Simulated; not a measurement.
# Single-point calculation, with input and output: S$_{2}$O

The run: single-point calculation of S$_{2}$O. Method and program: RKS LDA/def2-TZVPP.

The geometry comes from this level: PBE0-D4/def2-TZVPP.

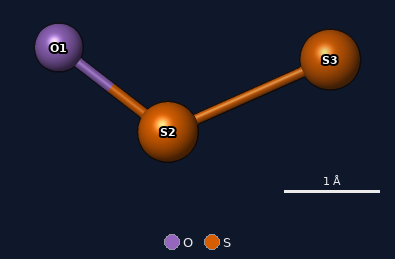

Fig. 1: The input geometry (ball-and-stick view, seen on its broad side; atoms are numbered from 1 in the order of the input). Bond lengths as drawn: O–S 1.45 Å and S–S 1.88 Å.

The input
```yaml
crystal:
  periodic: [false, false, false]
  atoms:
    - { symbol: O, position_ang: [-1.60342082, 0.38809976, -0.00369708] }
    - { symbol: S, position_ang: [-0.44651278, -0.49067032, -0.00360319] }
    - { symbol: S, position_ang: [1.25754359, 0.30330055, 0.00551027] }
basis:
  gaussian: { orbitals: def2-TZVPP }
hamiltonian:
  xc: lda
```

Machine: 2 threads of Intel Xeon @ 2.50GHz (Skylake/Cascade Lake), 189 GiB of memory available, shared host.

Launch command:
```bash
dft run input.yaml --threads 2 --pin off --max-ram 5120MiB --backend cpu --events-out ev --progress --plain --runs-dir out
```

What the program printed
```
Engine: dft, x86_64-unknown-linux-gnu
Functional definition: SPW92
  exchange = slater_x
  correlation = pw_c
719 factors; their error is unknown
mean field evaluation 1: about -23624.2170 eV, gradient 6.1e1 eV
mean field evaluation 2: about -23529.3035 eV, gradient 1.9e2 eV
mean field evaluation 4: about -23626.4998 eV, gradient 3.7e1 eV
mean field evaluation 8: about -23630.4154 eV, gradient 3.0e-1 eV
mean field evaluation 16: about -23630.4112 eV, gradient 1.4e-4 eV
mean field -23630.41123938 eV, -868.4015957791 hartree, gradient 1.7e-5 eV, S^2 0.000000; 0 other end points of the search recorded, 0 dependent functions left out
reference -23630.41126298 eV, -868.4015966463 hartree; 20, 20 occupied and 95, 95 virtual orbitals, 719 factors
Total energy: -23630.41126298 eV, -868.4015966463 hartree
```

Key numbers

| quantity | value |
| --- | --- |
| outcome | converged |
| total energy | −23630.4113 eV |
| SCF solution under orbital rotations | stable |
| wall time | 1.3 s (CPU time 2 s) |
| peak memory | 0.13 GiB |
